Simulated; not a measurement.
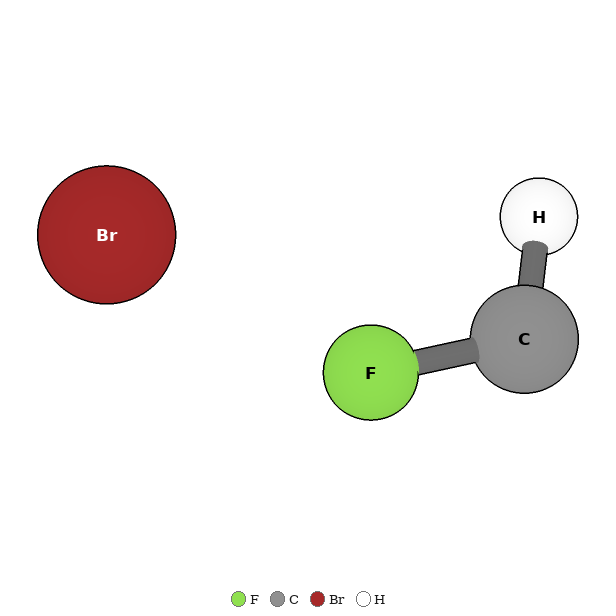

State: charge +1, singlet. Computed geometry: PBE0-D4/def2-TZVP optimisation. No frequency run is at hand to confirm it as a minimum. Properties computed with RKS PBE0-D4/def2-TZVPP.

**What is the LUMO energy (Kohn–Sham orbital)?**

−12.77 eV.

**Give the HOMO energy (Kohn–Sham orbital) at this level.**

−14.87 eV.

Time and hardware: the PBE0-D4/def2-TZVPP run behind this (4 atoms in its input) took 3.7 s of wall time on 2 threads of AMD EPYC 7571. The host was shared, and the program was a development build.
